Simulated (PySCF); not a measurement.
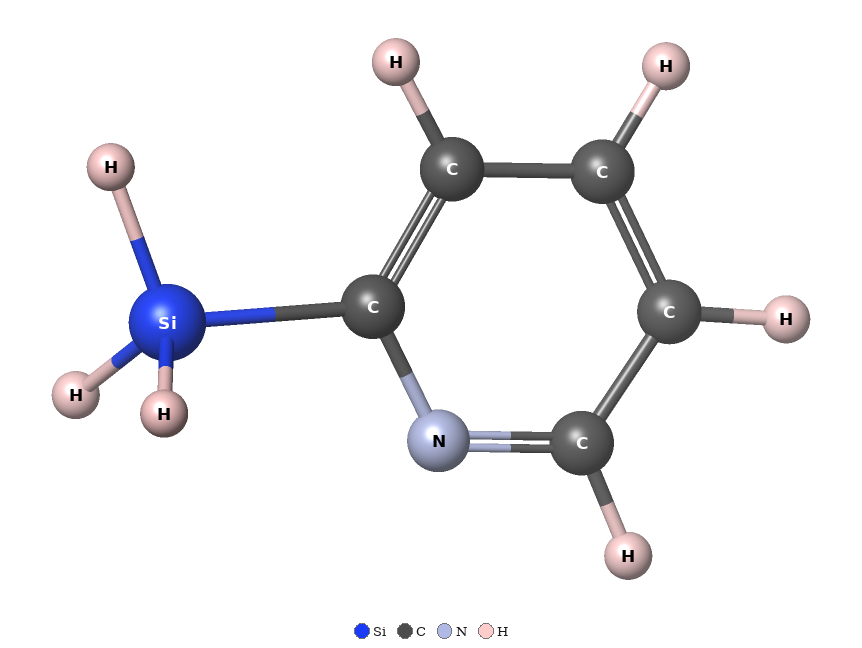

The picture shows a molecular structure as a ball-and-stick model.

The computed structure is the end point of a GFN2-xTB optimisation. No frequency run is at hand to confirm it as a minimum.

Question: Which formula does it have?

Answer: C5H7NSi, 14 atoms: 5 carbon, 7 hydrogen, 1 nitrogen and 1 silicon.

Question: What is the point group of this geometry?

Answer: Cs.

Question: Count the bonded pairs by element.

Answer: 4 C–C, 4 C–H, 3 Si–H, 2 C–N, 1 C–Si.

Question: Write the SMILES.

Answer: [SiH3]c1ccccn1

More results for the same structure follow; atom numbers are the same in all pictures, views and colours differ.

## Dipole moment

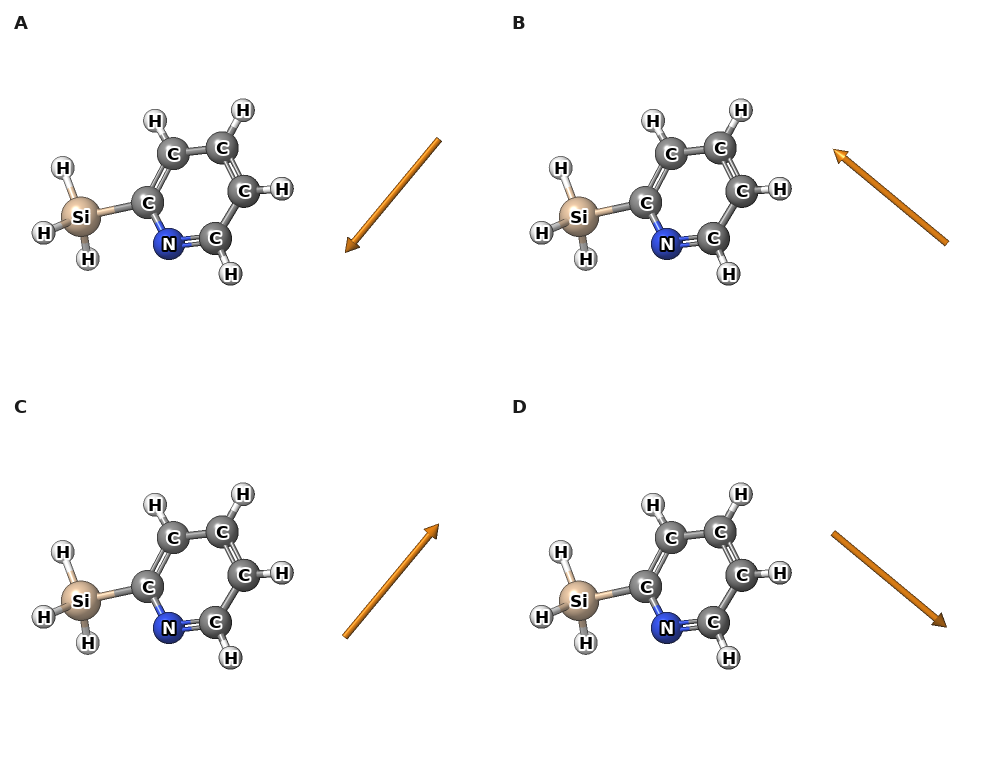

The same molecule four times, each with an arrow. No frequency run is at hand to confirm it as a minimum. Method: B3LYP/pcJ-1, gas phase (PySCF 2.14.0).

Question: Which arrow points along the dipole moment, from the negative to the positive end?

Answer: C. The dipole moment is 2.30 D.

## Quadrupole coupling

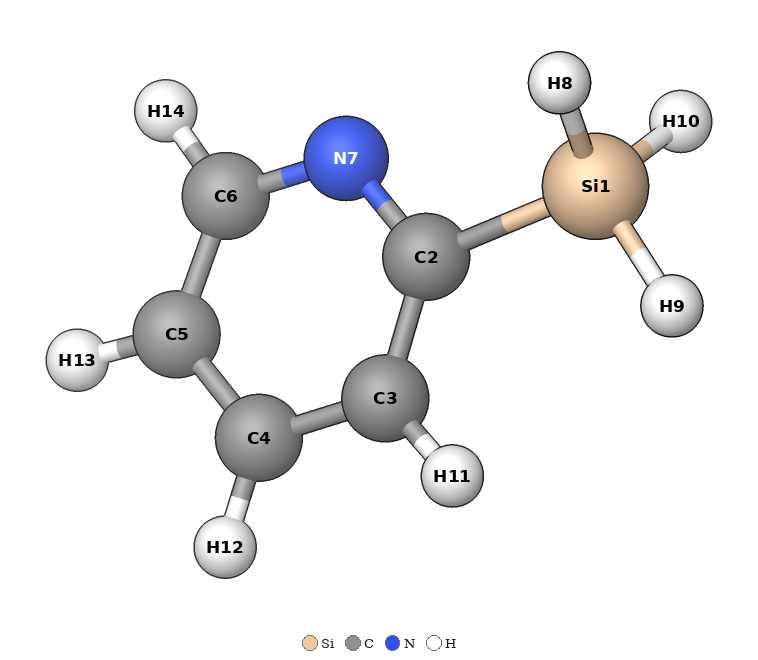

No frequency run is at hand to confirm it as a minimum. Electric field gradients from the ground-state density, B3LYP/pcJ-1 (PySCF 2.14.0), non-relativistic apart from any core potentials.

Give the largest field-gradient component, the quadrupole coupling constant and the asymmetry for 14N at N7 (Q = 20.44 mb).

| atom | V_zz (a.u.) | e²qQ/h (MHz) | η |
| --- | --- | --- | --- |
| N7 | −1.160 | −5.57 | 0.38 |

## Spin–spin coupling

No frequency run is at hand to confirm it as a minimum. Method: B3LYP/pcJ-1 indirect spin-spin coupling, non-relativistic, gas phase (PySCF 2.14.0). Isotopes: 13C, 1H, 15N, 29Si.

Give the spin–spin coupling constants of these pairs, with the number of bonds between them: Si1/H10, Si1/H8, Si1/N7, Si1/C3, N7/H14, Si1/C4, Si1/C6, Si1/H11.

```json
{"pair": "Si1, H10", "bonds apart": "1", "J (Hz)": "−223.4"}
{"pair": "Si1, H8", "bonds apart": "1", "J (Hz)": "−223.2"}
{"pair": "Si1, N7", "bonds apart": "2", "J (Hz)": "14.7"}
{"pair": "Si1, C3", "bonds apart": "2", "J (Hz)": "−14.1"}
{"pair": "N7, H14", "bonds apart": "2", "J (Hz)": "−11.6"}
{"pair": "Si1, C4", "bonds apart": "3", "J (Hz)": "−4.9"}
{"pair": "Si1, C6", "bonds apart": "3", "J (Hz)": "−8.9"}
{"pair": "Si1, H11", "bonds apart": "3", "J (Hz)": "−4.1"}
```

The geometry is semi-empirical. Around Si such bond lengths and angles can be off by a tenth of an ångström or more and by several degrees, and values that hang on the shape move with them.

Time and hardware: the B3LYP/pcJ-1 indirect spin-spin coupling run behind this (14 atoms in its input) took 62 s of wall time on one thread (processor not recorded).
